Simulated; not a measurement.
# Mo3Ru2: what a guessed cell relaxes into

The task: take a trial cell of Mo3Ru2 to zero force and stress.

Method: DFT PBE, scalar-relativistic, plane waves, PAW.

### 1 Starting point

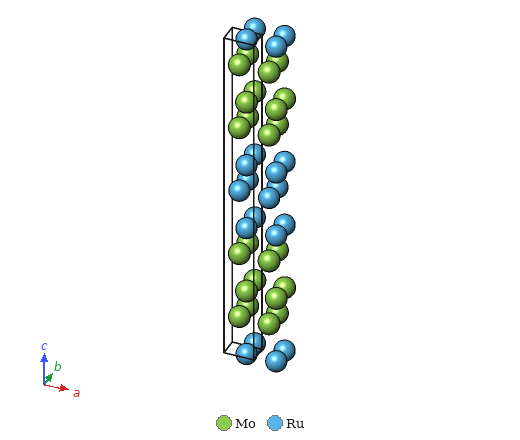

The starting structure, seen slightly off an axis (molybdenum green, ruthenium blue). 2×2×1 cells are drawn. Atoms on the faces are drawn again on the opposite ones.

Coordinates:

```cif
data_structure
_symmetry_space_group_name_H-M 'P-6m2'
_symmetry_Int_Tables_number 187
_cell_length_a 2.8357
_cell_length_b 2.8357
_cell_length_c 23.1795
_cell_angle_alpha 90.000
_cell_angle_beta 90.000
_cell_angle_gamma 120.000
_cell_volume 161.42
loop_
_atom_site_label
_atom_site_type_symbol
_atom_site_symmetry_multiplicity
_atom_site_Wyckoff_symbol
_atom_site_fract_x
_atom_site_fract_y
_atom_site_fract_z
_atom_site_occupancy
Mo1 Mo 2 g 0.00000 0.00000 0.90000 1
Mo2 Mo 2 g 0.00000 0.00000 0.30000 1
Mo3 Mo 2 h 0.33333 0.66667 0.20000 1
Ru1 Ru 1 b 0.00000 0.00000 0.50000 1
Ru2 Ru 1 c 0.33333 0.66667 0.00000 1
Ru3 Ru 2 h 0.33333 0.66667 0.40000 1
```

The start is an ordering of an alloy on its end members' structure types: elements ordered on the sites of the Ag type, Ru/Mo on Ag (P-6m2, No. 187).

### 2 A first look at the guess

Input file input.yaml:

```yaml
crystal:
  lattice:
    - [2.83573577, 0.0, 0.0]
    - [-1.41786788, 2.45581921, 0.0]
    - [0.0, 0.0, 23.17949323]
  atoms:
    - { symbol: Mo, position: [0.33333333, 0.66666667, 0.9] }
    - { symbol: Mo, position: [0.33333333, 0.66666667, 0.1] }
    - { symbol: Mo, position: [0.33333333, 0.66666667, 0.3] }
    - { symbol: Mo, position: [0.33333333, 0.66666667, 0.7] }
    - { symbol: Mo, position: [0.66666667, 0.33333333, 0.2] }
    - { symbol: Mo, position: [0.66666667, 0.33333333, 0.8] }
    - { symbol: Ru, position: [0.33333333, 0.66666667, 0.5] }
    - { symbol: Ru, position: [0.66666667, 0.33333333, 0.0] }
    - { symbol: Ru, position: [0.66666667, 0.33333333, 0.4] }
    - { symbol: Ru, position: [0.66666667, 0.33333333, 0.6] }
basis:
  ecutwfc: 420
kpoints:
  mp_grid: { grid: [6, 6, 1] }
hamiltonian:
  xc: pbe
scf:
  occupations: { method: gaussian, width: 0.1 }
  lower_state_search: "off"
output:
  forces: true
  stress: true
  eigenvalues: true
```

The run is started by

```sh
$ dft run input.yaml --threads 4 --pin off --max-ram 8192MiB --backend cpu --events-out ev --progress --plain --runs-dir out
```

Standard output, shortened:

```text
[...]
SCF converged after 7 iterations
Free energy (F): -53247.632900 eV
[...]
E sigma→0 (E₀):  -53247.602021 eV
Entropy (-TS):   -0.061759 eV (-6.176 meV/atom)
Fermi energy:    19.469561 eV
[...]
--- Forces (eV/Å), atoms counted from 1 ---
  atom   1  Mo    -0.00000000    -0.00000000     1.37951977
  atom   2  Mo     0.00000000    -0.00000000    -1.37951977
  atom   3  Mo    -0.00000000    -0.00000000     1.65758647
  atom   4  Mo     0.00000000    -0.00000000    -1.65758647
  atom   5  Mo     0.00000000     0.00000000     0.01909560
  atom   6  Mo     0.00000000     0.00000000    -0.01909560
  atom   7  Ru     0.00000000     0.00000000    -0.00000000
  atom   8  Ru    -0.00000000    -0.00000000    -0.00000000
[...]
--- Stress (GPa, compression-positive) ---
      -15.083919      -0.000000      -0.000000
       -0.000000     -15.083919       0.000000
       -0.000000       0.000000     -14.985727
  P = ⅓ Tr σ = -15.0512 GPa (-150.512 kbar)
--- Band table (eV; the first three rows and the last of 7) ---
[...]
```

It took 4 s on 4 threads of Arm Neoverse N1, shared host; peak memory 0.56 GiB.

The probe gives pressure -15.1 GPa, largest force 1.66 eV/Å, gap on this mesh none (metal). A guess like this is first relaxed loosely on the coarse mesh.

[end of part 1 of 3]
